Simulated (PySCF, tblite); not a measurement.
**C8H15P: geometry, infrared bands and NMR shifts**

Wanted: the infrared bands and NMR shifts of C8H15P (`C=CP1C[C@@H](CC)[C@H]1C`), by calculation.

Computed with tblite 0.8.0 and PySCF 2.14.0, with density-fitted response routines of our own, on a single molecule in the gas phase. Atoms are numbered from 0 throughout.

### Step 1. The molecule as given

24 atoms, charge 0, multiplicity 1; geometry from: force field or distance geometry start.

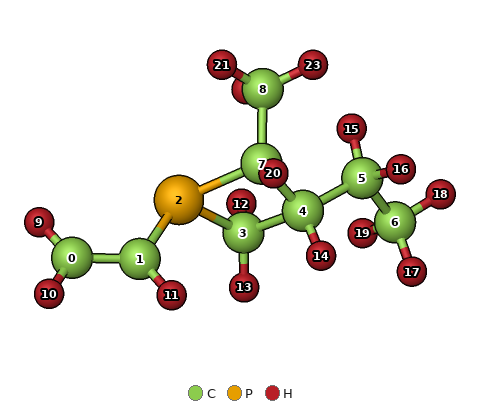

As it starts; carbon green, phosphorus amber, hydrogen red, atoms numbered; sticks join atoms by distance.

### Step 2. Optimising the geometry with GFN2-xTB

Job settings and geometry (Å):

```
{"job": {"kind": "relax", "xc": "GFN2-xTB", "basis": "xTB"}, "charge": 0, "multiplicity": 1}
C      4.190400     0.723300    -0.087900
C      2.901700     0.836000     0.274900
P      1.619400    -0.084900    -0.592700
C      0.064500     0.795700    -1.035500
C     -0.699700     0.277900     0.166500
C     -2.120100    -0.186800    -0.088500
C     -3.027000     0.869600    -0.637900
C      0.292300    -0.815000     0.492600
C     -0.050900    -2.191400    -0.068000
H      4.496300     0.095300    -0.920100
H      4.960700     1.285600     0.455600
H      2.628400     1.473000     1.133900
H     -0.338700     0.390400    -1.983500
H      0.080700     1.894300    -1.079900
H     -0.702000     1.068000     0.947600
H     -2.204800    -1.084700    -0.692200
H     -2.502400    -0.461600     0.940000
H     -3.048500     1.764400     0.028300
H     -4.058900     0.429700    -0.693100
H     -2.765900     1.194700    -1.642800
H      0.526000    -0.793200     1.578200
H      0.861800    -2.791900     0.064600
H     -0.182800    -2.021400    -1.150100
H     -0.932400    -2.647400     0.431100
```

On the command line:

```sh
$ OMP_NUM_THREADS=1 python probes_run.py task.json out
```

The driver reads the jobs from task.json and runs them one after another.

Log:

```text
step      E/eV     max force
  0    -740.64217    2.959
  1    -740.92748    1.478
  2    -741.02484    0.549
  3    -741.07824    0.672
  4    -741.10527    0.491
  5    -741.12825    0.397
  6    -741.14877    0.361
  7    -741.16743    0.317
  8    -741.18634    0.408
  9    -741.20668    0.409
 10    -741.22337    0.263
 11    -741.23781    0.304
 12    -741.25534    0.276
 13    -741.27822    0.380
 14    -741.30309    0.408
 15    -741.32384    0.274
 16    -741.33834    0.217
 17    -741.34912    0.205
 18    -741.35891    0.258
 19    -741.36802    0.246
 20    -741.37604    0.181
 21    -741.38371    0.188
 22    -741.39179    0.245
 23    -741.40026    0.264
 24    -741.40852    0.230
 25    -741.41560    0.152
 26    -741.42121    0.148
 27    -741.42613    0.143
 28    -741.43082    0.135
 29    -741.43503    0.128
 30    -741.43868    0.122
 31    -741.44174    0.146
 32    -741.44410    0.133
 33    -741.44571    0.079
 34    -741.44670    0.056
 35    -741.44737    0.057
 36    -741.44803    0.064
 37    -741.44886    0.055
 38    -741.44992    0.071
 39    -741.45111    0.076
 40    -741.45231    0.081
 41    -741.45354    0.080
 42    -741.45498    0.077
 43    -741.45670    0.105
 44    -741.45860    0.104
 45    -741.46055    0.100
 46    -741.46242    0.110
 47    -741.46417    0.106
 48    -741.46603    0.092
 49    -741.46795    0.084
 50    -741.46956    0.078
 51    -741.47072    0.072
 52    -741.47168    0.054
 53    -741.47245    0.062
 54    -741.47326    0.071
 55    -741.47415    0.067
 56    -741.47491    0.055
 57    -741.47546    0.045
 58    -741.47589    0.048
 59    -741.47633    0.051
 60    -741.47684    0.043
 61    -741.47740    0.044
 62    -741.47790    0.041
 63    -741.47829    0.044
 64    -741.47866    0.042
 65    -741.47910    0.047
 66    -741.47958    0.038
 67    -741.48001    0.044
 68    -741.48036    0.041
 69    -741.48067    0.039
 70    -741.48098    0.038
 71    -741.48129    0.038
 72    -741.48154    0.033
 73    -741.48178    0.030
 74    -741.48208    0.030
 75    -741.48243    0.042
 76    -741.48282    0.057
 77    -741.48319    0.054
 78    -741.48354    0.041
 79    -741.48388    0.036
 80    -741.48423    0.035
 81    -741.48455    0.039
 82    -741.48480    0.034
 83    -741.48503    0.030
 84    -741.48523    0.037
 85    -741.48540    0.035
 86    -741.48555    0.029
 87    -741.48568    0.024
 88    -741.48582    0.028
 89    -741.48598    0.031
 90    -741.48617    0.030
 91    -741.48639    0.033
 92    -741.48661    0.030
 93    -741.48682    0.030
 94    -741.48698    0.035
 95    -741.48714    0.036
 96    -741.48732    0.030
 97    -741.48749    0.023
 98    -741.48764    0.023
 99    -741.48777    0.023
100    -741.48789    0.021
101    -741.48802    0.019
102    -741.48815    0.023
103    -741.48828    0.026
104    -741.48846    0.031
105    -741.48873    0.035
106    -741.48910    0.037
107    -741.48950    0.047
108    -741.48983    0.048
109    -741.49009    0.040
110    -741.49036    0.028
111    -741.49062    0.033
112    -741.49080    0.022
113    -741.49091    0.020
114    -741.49099    0.017
115    -741.49107    0.019
116    -741.49115    0.018
117    -741.49119    0.012
118    -741.49121    0.011
119    -741.49124    0.009
```

Hardware: 1 thread of Arm Neoverse V2, shared host.

Relaxation path: (not every step is listed)

```csv
step,energy from step 0 (eV),largest force (eV/Å)
0,0.0000,2.9592
1,-0.2853,1.4784
2,-0.3827,0.5491
3,-0.4361,0.6720
4,-0.4631,0.4906
5,-0.4861,0.3971
6,-0.5066,0.3610
7,-0.5253,0.3173
8,-0.5442,0.4081
18,-0.7167,0.2578
28,-0.7887,0.1349
38,-0.8078,0.0706
48,-0.8239,0.0919
58,-0.8337,0.0483
68,-0.8382,0.0414
78,-0.8414,0.0410
88,-0.8437,0.0278
98,-0.8455,0.0230
108,-0.8477,0.0480
114,-0.8488,0.0173
115,-0.8489,0.0192
116,-0.8490,0.0183
117,-0.8490,0.0120
118,-0.8490,0.0107
119,-0.8491,0.0094
```

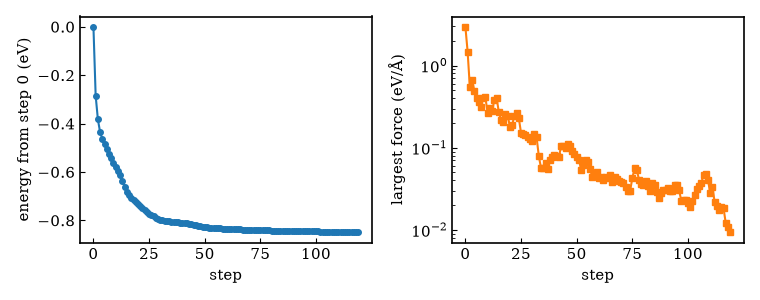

Energy and force, step by step.

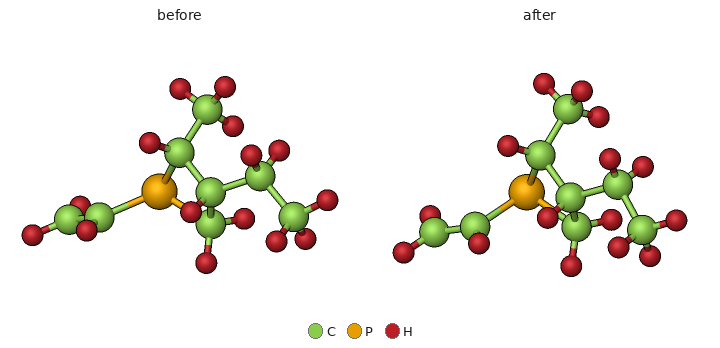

The geometry before (left) and after (right).

Close pairs (by a distance rule), those that changed most:

```csv
bond,before (Å),after (Å),change (Å)
C5–H16,1.131,1.093,-0.038
P2–C3,1.841,1.879,+0.038
P2–C7,1.863,1.899,+0.036
C4–C7,1.512,1.548,+0.036
C6–H18,1.123,1.088,-0.036
C5–C6,1.497,1.525,+0.028
C6–H17,1.116,1.088,-0.028
C1–P2,1.801,1.825,+0.024
```

The next job starts from the end point, and lists it.

### Step 3. Vibrational analysis with GFN2-xTB

Job settings and geometry (Å):

```
{"job": {"kind": "ir", "xc": "GFN2-xTB", "basis": "xTB"}, "charge": 0, "multiplicity": 1}
C      3.836622     0.983741     0.163597
C      2.518195     0.885034     0.104982
P      1.697278    -0.365133    -0.941121
C      0.129332     0.601485    -1.312025
C     -0.531929     0.181128     0.009612
C     -2.020457    -0.135895    -0.077016
C     -2.835547     1.122407    -0.356898
C      0.433893    -0.983389     0.335285
C     -0.050792    -2.381134    -0.014562
H      4.473446     0.325832    -0.405055
H      4.334560     1.718570     0.777204
H      1.886788     1.557427     0.674654
H     -0.378588     0.175341    -2.178562
H      0.260178     1.671345    -1.471266
H     -0.403957     0.969144     0.757907
H     -2.199820    -0.863117    -0.870499
H     -2.350768    -0.577448     0.866344
H     -2.709639     1.846644     0.445548
H     -3.893196     0.882868    -0.438985
H     -2.515459     1.584094    -1.288194
H      0.797275    -0.972204     1.366914
H      0.752008    -3.096701     0.155641
H     -0.338706    -2.441851    -1.062281
H     -0.902453    -2.668424     0.599799
```

Log:

```text
mode    cm-1     km/mol
  1      20.9      0.10
  2      65.9      0.49
  3     102.0      0.08
  4     149.6      0.52
  5     167.7      0.11
  6     199.5      0.03
  7     226.6      0.08
  8     243.7      0.02
  9     273.8      0.11
 10     303.7      0.45
 11     330.6      0.26
 12     397.4      1.29
 13     456.3      0.85
 14     536.6      2.60
 15     592.6      7.27
 16     680.6     10.53
 17     702.4     13.64
 18     739.5     23.09
 19     811.6      4.49
 20     819.5      3.60
 21     862.4     10.43
 22     899.5      9.32
 23     965.3      4.57
 24     991.7      1.38
 25     998.9     12.28
 26     999.6     14.17
 27    1006.6      2.77
 28    1019.3      5.84
 29    1038.3      0.94
 30    1089.8      1.24
 31    1119.8      8.79
 32    1148.1      2.10
 33    1154.0      0.51
 34    1177.2      3.85
 35    1197.4      1.57
 36    1233.8     10.75
 37    1254.0      0.49
 38    1267.4      0.08
 39    1301.7      4.24
 40    1311.9      2.29
 41    1357.7      0.22
 42    1396.8      0.22
 43    1407.0      2.13
 44    1414.9      1.57
 45    1445.9      0.78
 46    1486.9      0.99
 47    1498.7      1.93
 48    1502.7      2.42
 49    1506.0      2.24
 50    1507.9      1.97
 51    1657.1      0.13
 52    2921.9     15.05
 53    2936.4     41.35
 54    2966.6     33.01
 55    2971.5     30.15
 56    2982.7     20.13
 57    2988.9     30.77
 58    3010.9     22.59
 59    3013.1     46.23
 60    3018.9     34.11
 61    3027.1     12.87
 62    3028.2     67.02
 63    3033.5     58.12
 64    3039.6     31.34
 65    3079.8     30.58
 66    3109.3     30.94
```

The strongest bands and the atoms that carry them (share of the mass-weighted mode):

```csv
cm⁻¹,km/mol,atoms
2936,41.4,"H14 68 %, H20 21 %"
2967,33.0,H16 77 %
3013,46.2,"H23 75 %, H21 16 %"
3019,34.1,"H21 44 %, H22 39 %"
3028,67.0,"H22 35 %, H17 32 %, H21 18 %"
3034,58.1,"H18 57 %, H19 33 %"
3040,31.3,"H19 57 %, H18 33 %"
3109,30.9,"H9 74 %, H10 16 %"
```

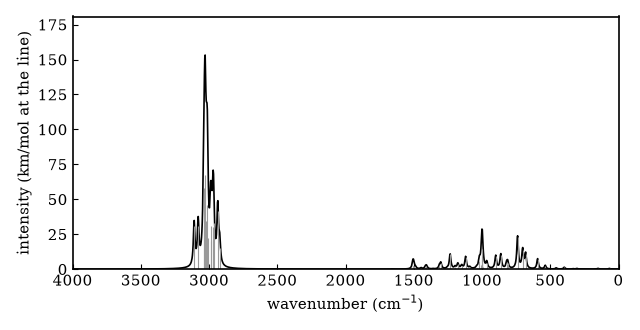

The infrared spectrum from these modes, unscaled. Lines are broadened to a width of 14 cm⁻¹ (Lorentzian).

### Step 4. Shielding tensors: PBE0/pcSseg-1

Settings changed since step 3:

```diff
@@ -1,2 +1,2 @@
-{"job": {"kind": "ir", "xc": "GFN2-xTB", "basis": "xTB"}, "charge": 0, "multiplicity": 1}
+{"job": {"kind": "nmr", "xc": "PBE0", "basis": "pcSseg-1"}, "charge": 0, "multiplicity": 1}
 C      3.836622     0.983741     0.163597
```

With the program's defaults for keys left out, this is: GIAO PBE0/pcSseg-1 NMR shielding, non-relativistic, gas phase.

Log:

```text
coarse grid: 19616 points
cycle   1  E = -654.4982184310  dE =  9.256e-01  |g| = 4.861e-01  |ddm| = 4.382e+00
cycle   2  E = -654.4838051294  dE =  1.441e-02  |g| = 5.477e-01  |ddm| = 9.731e-01
cycle   3  E = -654.5621066989  dE = -7.830e-02  |g| = 6.932e-02  |ddm| = 5.976e-01
cycle   4  E = -654.5631071646  dE = -1.000e-03  |g| = 3.444e-02  |ddm| = 1.352e-01
cycle   5  E = -654.5634037496  dE = -2.966e-04  |g| = 7.876e-03  |ddm| = 3.769e-02
cycle   6  E = -654.5634180046  dE = -1.425e-05  |g| = 3.285e-03  |ddm| = 1.193e-02
cycle   7  E = -654.5634206298  dE = -2.625e-06  |g| = 7.510e-04  |ddm| = 3.407e-03
final grid: 182176 points
cycle   8  E = -654.6223577928  dE = -7.226e-05  |g| = 1.105e-02  |ddm| = 4.789e-02
cycle   9  E = -654.6223420360  dE =  1.576e-05  |g| = 1.352e-02  |ddm| = 2.375e-02
cycle  10  E = -654.6223894011  dE = -4.737e-05  |g| = 1.542e-03  |ddm| = 1.497e-02
cycle  11  E = -654.6223900109  dE = -6.098e-07  |g| = 3.669e-04  |ddm| = 2.147e-03
cycle  12  E = -654.6223900410  dE = -3.011e-08  |g| = 1.324e-04  |ddm| = 4.115e-04
cycle  13  E = -654.6223900452  dE = -4.188e-09  |g| = 4.352e-05  |ddm| = 1.879e-04
cycle  14  E = -654.6223900456  dE = -4.682e-10  |g| = 1.156e-05  |ddm| = 4.882e-05
converged SCF energy = -654.6223900456

GIAO shielding tensors (ppm)
atom      isotropic    diamagn.    paramagn.     s11        s22        s33       span
  0 C       48.600     251.168    -202.568    -71.970     59.758    158.011    229.981
  1 C       34.988     262.411    -227.423    -85.878     34.261    156.580    242.458
  2 P      337.403     967.834    -630.431    255.073    369.478    387.658    132.584
  3 C      161.022     254.766     -93.744    138.837    164.771    179.457     40.620
  4 C      143.460     251.365    -107.906    118.395    147.946    164.038     45.642
  5 C      155.959     247.069     -91.110    147.009    150.713    170.155     23.146
  6 C      174.477     245.665     -71.188    159.955    175.435    188.041     28.087
  7 C      149.323     251.985    -102.663    131.450    151.202    165.316     33.867
  8 C      170.402     247.065     -76.663    158.728    171.513    180.966     22.238
  9 H       25.463      30.570      -5.107     21.619     24.571     30.198      8.579
 10 H       25.416      28.533      -3.117     21.941     24.407     29.901      7.960
 11 H       24.155      34.853     -10.698     20.390     22.517     29.558      9.167
 12 H       30.063      33.526      -3.463     27.403     28.872     33.913      6.510
 13 H       29.977      32.942      -2.965     26.437     28.232     35.261      8.824
 14 H       28.626      36.231      -7.605     25.097     29.934     30.847      5.750
 15 H       30.380      32.940      -2.560     25.412     31.619     34.110      8.699
 16 H       30.374      32.240      -1.865     25.099     29.940     36.083     10.984
 17 H       31.124      29.757       1.367     26.496     29.084     37.791     11.294
 18 H       30.645      27.180       3.466     25.647     27.733     38.556     12.909
 19 H       30.758      29.923       0.835     25.810     30.832     35.632      9.822
 20 H       29.806      34.203      -4.397     25.165     29.972     34.282      9.117
 21 H       30.484      29.624       0.860     25.876     28.089     37.487     11.611
 22 H       30.448      31.563      -1.115     27.069     29.377     34.897      7.828
 23 H       30.362      30.635      -0.273     25.214     28.815     37.056     11.842
```

Run time: 56 s. Hardware: 1 thread of Arm Neoverse V2, shared host; peak memory 1 GiB.

Shifts follow as δ = σ(reference) − σ, with reference shieldings (ppm) from runs at the same level and on the same kind of geometry: 1H TMS 31.72, 13C TMS 186.9, 31P H3PO4 318.4. The references are single molecules in the gas phase, so shifts against H2O, NH3, PH3, H3PO4 or CFCl3 are not on the usual liquid scales and can be off by tens of ppm. Atoms listed in one row are averaged.

```csv
atoms,environment,σ (ppm),δ (ppm),δ scaled to CDCl3
C1,alkene CH,35.0,151.9,146.4
C0,terminal =CH2 carbon,48.6,138.3,133.1
C4,sp3 CH in a ring,143.5,43.5,40.5
C7,sp3 CH bonded to P,149.3,37.6,34.8
C5,sp3 CH2,156.0,31.0,28.3
C3,sp3 CH2 bonded to P,161.0,25.9,23.4
C8,methyl carbon,170.4,16.5,14.2
C6,methyl carbon,174.5,12.4,10.2
H11,hydrogen on an alkene CH,24.16,7.56,7.23
H10,hydrogen on a terminal =CH2 carbon,25.42,6.30,6.05
H9,hydrogen on a terminal =CH2 carbon,25.46,6.25,6.00
H14,hydrogen on an sp3 CH in a ring,28.63,3.09,3.02
H20,hydrogen on an sp3 CH bonded to P,29.81,1.91,1.91
H13,hydrogen on an sp3 CH2 bonded to P,29.98,1.74,1.75
H12,hydrogen on an sp3 CH2 bonded to P,30.06,1.65,1.66
H16,hydrogen on an sp3 CH2,30.37,1.34,1.37
H15,hydrogen on an sp3 CH2,30.38,1.34,1.37
"H21, H22, H23",hydrogen on a methyl carbon,30.43,1.29,1.32
"H17, H18, H19",hydrogen on a methyl carbon,30.84,0.87,0.93
P2,"phosphorus bonded to 3 C, in a 4-membered ring",337.4,-19.0,–
```

The scaled column applies a straight-line fit of computed shieldings to shifts measured in CDCl3 (root-mean-square error 0.16 ppm for H, 1.9 ppm for C).

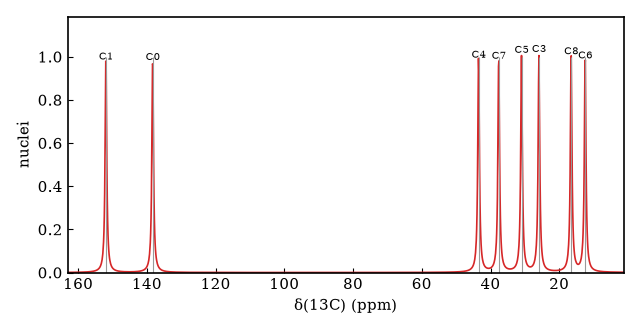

13C lines at the computed shifts, without couplings. Lines are broadened to a width of 0.56 ppm (Lorentzian).

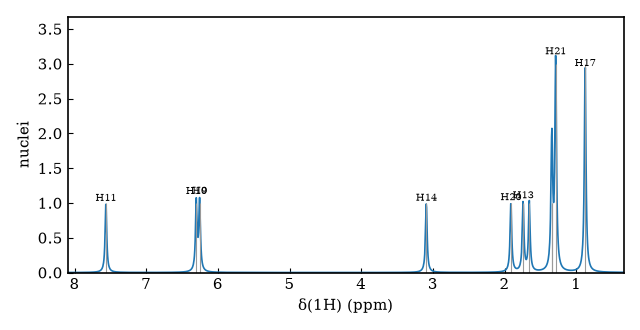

1H lines at the computed shifts, without couplings. Lines are broadened to a width of 0.03 ppm (Lorentzian).

The run also stored atomic charges by several schemes (e):

```csv
atoms,Mulliken,IAO,Hirshfeld,ESP fit
C0,-0.11,-0.29,-0.09,-0.48
C1,-0.44,-0.33,-0.10,0.18
P2,0.43,0.45,0.14,-0.48
C3,-0.34,-0.44,-0.12,0.37
C4,-0.28,-0.11,-0.03,-0.37
C5,-0.20,-0.25,-0.07,0.08
C6,-0.25,-0.42,-0.12,-0.26
C7,-0.44,-0.26,-0.06,0.68
C8,-0.19,-0.41,-0.12,-0.62
```

ESP fit charges:

C0 -0.48; C1 0.18; P2 -0.48; C3 0.37; C4 -0.37; C5 0.08; C6 -0.26; C7 0.68; C8 -0.62; H9 0.21; H10 0.17; H11 0.02; H12 -0.03; H13 -0.05; H14 0.08; H15 0.02; H16 0.00; H17 0.08; H18 0.07; H19 0.04; H20 -0.13; H21 0.15; H22 0.15; H23 0.11

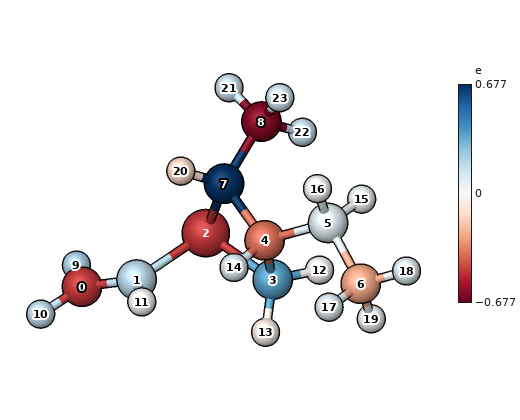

ESP fit charges, as colours on the atoms.

Mayer bond orders: C0–C1 1.98, C1–P2 0.93, P2–C3 0.97, C3–C4 0.97, C4–C5 1.02, C5–C6 1.06, C4–C7 0.95, C7–C8 1.04, C7–P2 0.94.

Ring of atoms P2, C3, C4, C7: NICS(0) 1.4, NICS(1) 0.3, NICS(1)zz 6.1 ppm (means of both faces).

The fields below are evaluated on a grid from the run's orbitals.

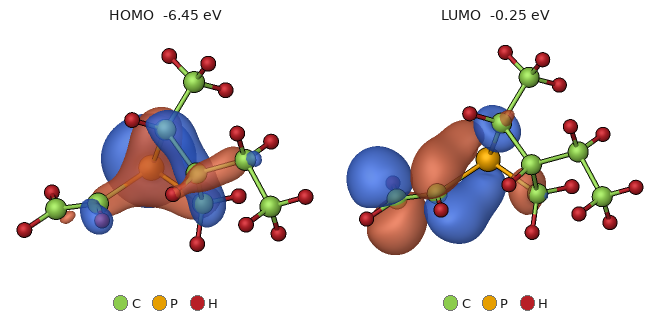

PBE0/pcSseg-1 orbitals near the gap, drawn at the value that encloses 70 % of each; the two colours are the two signs.

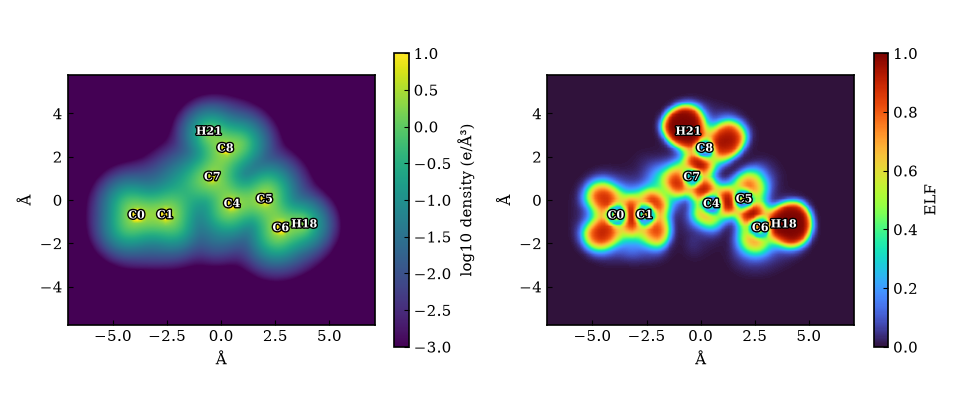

Density (left) and ELF (right) in a plane through or near 9 of the atoms.

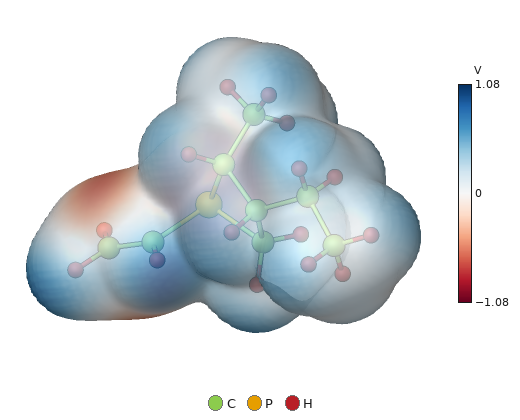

The potential that a unit positive charge feels on the 0.002 e/bohr³ surface, from -1.08 V near P2 to 0.73 V near H11.

### Step 5. Summary of results

| quantity | value |
| --- | --- |
| strongest single infrared mode (GFN2-xTB) | 3028 cm⁻¹, 67 km/mol |
| zero-point energy (GFN2-xTB) | 130.3 kcal/mol |
| 13C shifts against TMS (PBE0/pcSseg-1) | 151.9, 138.3, 43.5, 37.6, 31.0, 25.9, 16.5, 12.4 ppm |
| 1H shifts against TMS (PBE0/pcSseg-1, means over atoms taken as alike) | 7.56, 6.30, 6.25, 3.09, 1.91, 1.74, 1.65, 1.34, 1.34, 1.29, 0.87 ppm |
| 31P shifts against H3PO4 (PBE0/pcSseg-1) | -19.0 ppm |
| surface potential, least and greatest | -1.08 V and 0.73 V |

What this shows: The optimisation took 119 steps and gained 0.849 eV; among the close pairs (by a distance rule), C5–H16 changed most, from 1.131 to 1.093 Å. No mode is imaginary among the 66: a minimum at this level. Unscaled tight-binding wavenumbers are off by several per cent, some by more. Its intensities can rank the bands wrongly. C1 (alkene CH) lies farthest downfield among carbon, at 151.9 ppm; as expected for a trigonal carbon in a double bond. The most deshielded hydrogen is H11 (hydrogen on an alkene CH), at 7.56 ppm: olefinic region.
